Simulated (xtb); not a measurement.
# GFN1-xTB run of C4H7B (SMILES BC1=C(C)C1)

Aim: the vertical ionisation energy of C4H7B at GFN1-xTB, from 2 runs. 

The results are computed with xtb 6.7.1.

10 further runs of the same task are left out: 10 set aside as unsound or not needed.

## Step 1: The structure to begin with

C4H7B has 12 atoms, charge 0, and is taken as a singlet. As SMILES, `BC1=C(C)C1`. Geometry: relaxed at GFN2-xTB.

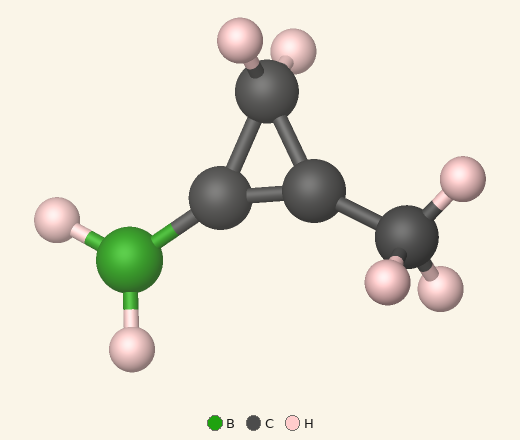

The structure, seen from a chosen angle (boron green, carbon dark grey, hydrogen pink).

## Step 2: Energy and gradient at GFN1-xTB

File in.coord:

```
$coord angs
    -0.1512300     1.9336900    -1.1236500  B
    -0.2020500     0.5187900    -0.6161100  C
     0.0719600    -0.3927900     0.3020600  C
     0.6465600    -0.7939800     1.5868500  C
    -0.6600000    -0.9084000    -0.8821200  C
     0.3767300     2.7540800    -0.4745200  H
    -0.6324100     2.2128600    -2.1536500  H
     0.1593500    -0.2465600     2.3949900  H
     0.5294400    -1.8627400     1.7580500  H
     1.7068900    -0.5391500     1.6132800  H
    -0.1341800    -1.5138400    -1.6129800  H
    -1.7110500    -1.1619600    -0.7921900  H
$end
```

The run is started by

```bash
xtb in.coord --grad -c 0 --uhf 0 --gfn1 | tee run.log
```

Standard output:

```text
* xtb version 6.7.1
[...]
[WARNING] Please study the warnings concerning your input carefully
-1- prog_main_parseArguments: The use of '--gfn1' is discouraged, please use '--gfn 1' next time
########################################################################
[...]
          :  # basis functions                  34          :
[...]
          :  # electrons                        26          :
[...]
          :  Hamiltonian                  GFN1-xTB          :
[...]
          :  net charge                          0          :
          :  unpaired electrons                  0          :
[...]
   *** convergence criteria satisfied after 10 iterations ***
[...]
         ::                     SUMMARY                     ::
         :::::::::::::::::::::::::::::::::::::::::::::::::::::
         :: total energy             -13.518796335258 Eh    ::
         :: gradient norm              0.014996382608 Eh/a0 ::
         :: HOMO-LUMO gap              3.113648584851 eV    ::
         ::.................................................::
         :: SCC energy               -13.749247691773 Eh    ::
         :: -> electrostatic           0.003254263384 Eh    ::
         :: repulsion energy           0.234003798122 Eh    ::
         :: dispersion energy         -0.003552441607 Eh    ::
         :: halogen bond corr.         0.000000000000 Eh    ::
         :: add. restraining           0.000000000000 Eh    ::
         :: total charge               0.000000000000 e     ::
         :::::::::::::::::::::::::::::::::::::::::::::::::::::
[...]
        13        2.0000           -0.4213891             -11.4666 (HOMO)
        14                         -0.3069646              -8.3529 (LUMO)
[...]
     #   Z sym  total        # sym  WBO       # sym  WBO       # sym  WBO
 ---------------------------------------------------------------------------
     1   5 B    3.268 --     2 C    1.148     7 H    0.970     6 H    0.964
                             3 C    0.123
     2   6 C    3.917 --     3 C    1.750     1 B    1.148     5 C    0.920
     3   6 C    3.927 --     2 C    1.750     4 C    1.048     5 C    0.965
                             1 B    0.123
     4   6 C    3.997 --     3 C    1.048     9 H    0.982    10 H    0.960
                             8 H    0.958
     5   6 C    3.915 --    12 H    0.975    11 H    0.975     3 C    0.965
                             2 C    0.920
     6   1 H    0.999 --     1 B    0.964
     7   1 H    0.999 --     1 B    0.970
     8   1 H    1.004 --     4 C    0.958
     9   1 H    1.007 --     4 C    0.982
[...]
          | TOTAL ENERGY              -13.518796335258 Eh   |
          | GRADIENT NORM               0.014996382608 Eh/α |
          | HOMO-LUMO GAP               3.113648584851 eV   |
           -------------------------------------------------
[...]
```

Standard error:

```text
normal termination of xtb
```

It took 0.047 s on 1 thread of Intel Xeon Platinum 8259CL at 2.50GHz (Skylake/Cascade Lake), shared host.

## Step 3: The doublet cation at the same level

File input.xyz:

```xyz
12

B     -0.151230     1.933690    -1.123650
C     -0.202050     0.518790    -0.616110
C      0.071960    -0.392790     0.302060
C      0.646560    -0.793980     1.586850
C     -0.660000    -0.908400    -0.882120
H      0.376730     2.754080    -0.474520
H     -0.632410     2.212860    -2.153650
H      0.159350    -0.246560     2.394990
H      0.529440    -1.862740     1.758050
H      1.706890    -0.539150     1.613280
H     -0.134180    -1.513840    -1.612980
H     -1.711050    -1.161960    -0.792190
```

The run is started by

```bash
xtb input.xyz -c 1 -u 1 --grad --json --gfn 1 -P 1 > input.out
```

Standard output:

```text
* xtb version 6.7.1
[...]
          :  # basis functions                  34          :
[...]
          :  # electrons                        25          :
[...]
          :  Hamiltonian                  GFN1-xTB          :
[...]
          :  net charge                          1          :
          :  unpaired electrons                  1          :
[...]
   *** convergence criteria satisfied after 15 iterations ***
[...]
         ::                     SUMMARY                     ::
         :::::::::::::::::::::::::::::::::::::::::::::::::::::
         :: total energy             -12.983573985177 Eh    ::
         :: gradient norm              0.055966836488 Eh/a0 ::
         :: HOMO-LUMO gap              3.152578996105 eV    ::
         ::.................................................::
         :: SCC energy               -13.214025341692 Eh    ::
         :: -> electrostatic           0.108043307723 Eh    ::
         :: repulsion energy           0.234003798122 Eh    ::
         :: dispersion energy         -0.003552441607 Eh    ::
         :: halogen bond corr.         0.000000000000 Eh    ::
         :: add. restraining           0.000000000000 Eh    ::
         :: total charge               1.000000000000 e     ::
         :::::::::::::::::::::::::::::::::::::::::::::::::::::
[...]
        13        1.3964           -0.6471643             -17.6102 (HOMO)
        14                         -0.5313091             -14.4577 (LUMO)
[...]
     #   Z sym  total        # sym  WBO       # sym  WBO       # sym  WBO
 ---------------------------------------------------------------------------
     1   5 B    2.964 --     2 C    1.100     7 H    0.885     6 H    0.846
     2   6 C    3.582 --     3 C    1.493     1 B    1.100     5 C    0.887
     3   6 C    3.747 --     2 C    1.493     4 C    1.093     5 C    0.996
     4   6 C    3.949 --     3 C    1.093     9 H    0.972    10 H    0.914
                             8 H    0.909
     5   6 C    3.777 --     3 C    0.996    11 H    0.902    12 H    0.901
                             2 C    0.887
     6   1 H    0.885 --     1 B    0.846
     7   1 H    0.922 --     1 B    0.885
     8   1 H    0.973 --     4 C    0.909
     9   1 H    0.993 --     4 C    0.972
    10   1 H    0.975 --     4 C    0.914
    11   1 H    0.945 --     5 C    0.902
[...]
          | TOTAL ENERGY              -12.983573985177 Eh   |
          | GRADIENT NORM               0.055966836488 Eh/α |
          | HOMO-LUMO GAP               3.152578996105 eV   |
           -------------------------------------------------
[...]
```

Standard error:

```text
normal termination of xtb
```

It took 0.072 s on 1 thread of Intel Xeon Platinum 8259CL at 2.50GHz (Skylake/Cascade Lake), shared host.

## Step 4: Summary of results

At GFN1-xTB:

| quantity | value |
| --- | --- |
| singlet C4H7B: total energy | -13.51880 Eh |
| singlet C4H7B: dipole moment | 2.37 D |
| singlet C4H7B: HOMO energy | -11.47 eV |
| singlet C4H7B: LUMO energy | -8.35 eV |
| singlet C4H7B: HOMO–LUMO gap | 3.11 eV |
| singlet C4H7B: dispersion energy | -9.33 kJ/mol |
| singlet C4H7B: largest force on an atom | 0.459 eV/Å |
| doublet cation: total energy | -12.98357 Eh |
| doublet cation: HOMO energy (partly filled) | -17.61 eV |
| doublet cation: LUMO energy | -14.46 eV |
| doublet cation: dispersion energy | -9.33 kJ/mol |
| doublet cation: largest force on an atom | 2.070 eV/Å |
| vertical ionisation energy (to the doublet cation) | 14.564 eV |

In words: The vertical ionisation energy comes to 14.56 eV (1405 kJ/mol). The largest force (singlet C4H7B) is 0.46 eV/Å: the shape isn't a stationary point for this species at this level. No empirical shift is applied, and without it xTB methods put this difference several eV too high. Mulliken charges (singlet C4H7B) run from -0.10 on C2 to +0.17 on B1. Mulliken charges (doublet cation) run from -0.07 on C4 to +0.29 on B1.
